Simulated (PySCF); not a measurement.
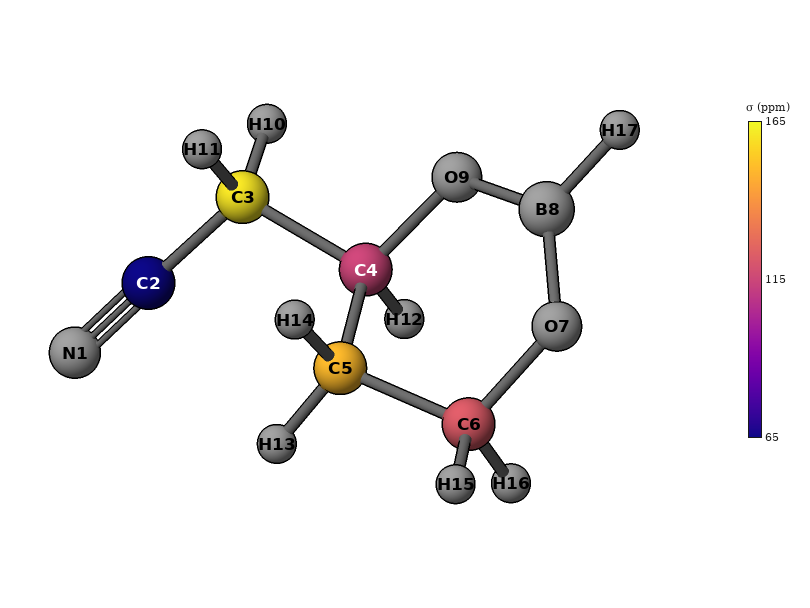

Atoms are coloured by their isotropic NMR shieldings (C only, the others grey). Computed geometry: GFN2-xTB optimisation. No frequency run is at hand to confirm it as a minimum. Method: GIAO PBE0/pcSseg-1 NMR shielding, non-relativistic, gas phase (PySCF 2.14.0).

**Which C atom is the most shielded (lowest chemical shift)?**

C3 (160.4 ppm).

**Which C atom is the least shielded (highest chemical shift)?**

C2 (65.3 ppm).

**How wide is the range of C shifts?**

95.1 ppm.

Give the isotropic NMR shieldings of the C atoms atom by atom.

| atom | σ (ppm) |
| --- | --- |
| C2 | 65.3 |
| C3 | 160.4 |
| C4 | 114.8 |
| C5 | 150.2 |
| C6 | 122.2 |

The geometry is semi-empirical. Around B such bond lengths and angles can be off by a tenth of an ångström or more and by several degrees, and values that hang on the shape move with them.

The PBE0/pcSseg-1 NMR shielding run behind this (17 atoms in its input) needed 58 s of wall time on one thread of Arm Neoverse N1, with a peak memory of 0.78 GiB. The host was shared, so the time is rough.
